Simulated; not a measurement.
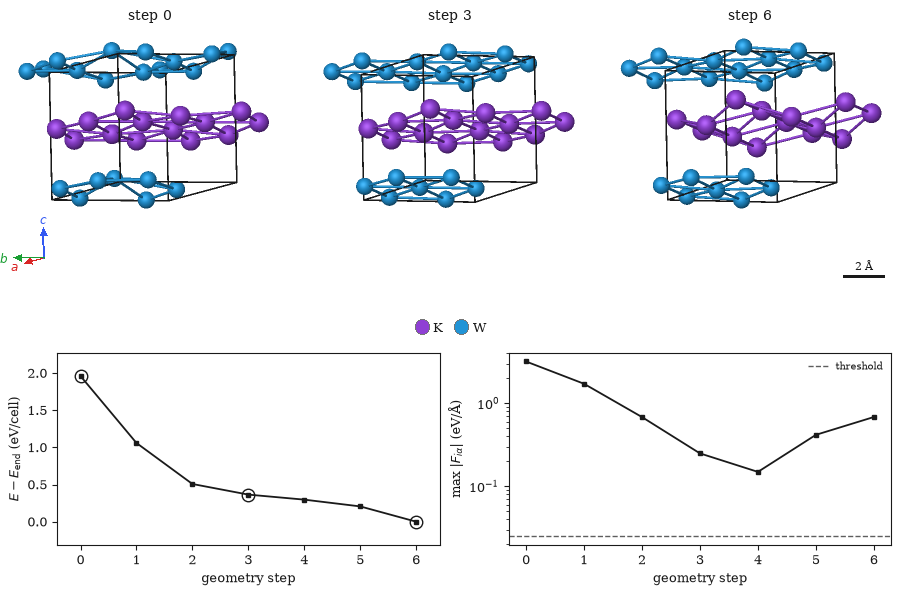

Frames of a relaxation of a crystal of KW (a generated structure, set up in P1) (coarse preliminary run), marked on the history of the run. Style: ball-and-stick. Shown: the cell of the calculation, reduced to other axes, from a free direction. Lengths and directions refer to the drawn axes.

The calculation used DFT PBE, scalar-relativistic, plane waves, PAW. Set-up: plane-wave cutoff 420 eV; k-point mesh 6 × 6 × 4; occupations gaussian; smearing width 0.2 eV; no spin polarisation; cell and atoms relaxed; force threshold 0.025 eV/Å; at most 60 steps.

> What happens along the run?

The run was cut off at its time limit before the relaxation converged, so the last structure is only a point on the way. Over 6 geometry steps the energy falls by 1.960 eV per cell of the calculation. The largest force component goes from 3.2 to 0.68 eV/Å. The pressure goes from 0.57 to 1.28 GPa. A K atom moves most relative to the cell: 0.78 Å along [−1 −3 2]. By element the largest moves are K 0.78 Å, W 0.74 Å. The drawn cell changes as follows: a 5.733 → 5.476 Å (−4.5 %), b 5.737 → 5.457 Å (−4.9 %), c 6.418 → 6.463 Å (+0.7 %), α 89.8° → 89.7°, β 88.0° → 89.7°, γ 60.7° → 67.9°; the volume changes by −2.7 %. Among the contacts that change: K–W 3.107 → 4.467 Å, K–W 4.786 → 3.450 Å, K–W 4.737 → 3.430 Å, K–W 4.634 → 3.452 Å. Among the angles between lasting bonds that change: K–K–K 176.0° → 148.5°, K–K–K 173.0° → 147.9°, W–W–W 152.7° → 177.7°. The space group stays P1 (No. 1). The run took 5.2 min on 1 thread of Intel(R) Xeon(R) Platinum 8488C (Sapphire Rapids), on a shared host, peak memory 0.91 GiB. From step 0 to 3: a W atom moves most (0.47 Å), volume −4.9 %, energy −1.595 eV per cell of the calculation. From step 3 to 6: a K atom moves most (0.49 Å), volume +2.3 %, energy −0.364 eV per cell of the calculation.

```
step  E − E(0), meV/atom  largest force component, eV/Å  pressure, GPa  volume, Å³/atom
   0                0.00                         3.1996           0.57           22.990
   1             -112.58                         1.7235          -0.72           22.940
   2             -181.54                         0.6840          -0.89           22.364
   3             -199.43                         0.2495           1.07           21.859
   4             -207.88                         0.1492           0.65           22.052
   5             -219.27                         0.4174           1.14           22.067
   6             -244.95                         0.6848           1.28           22.360
```
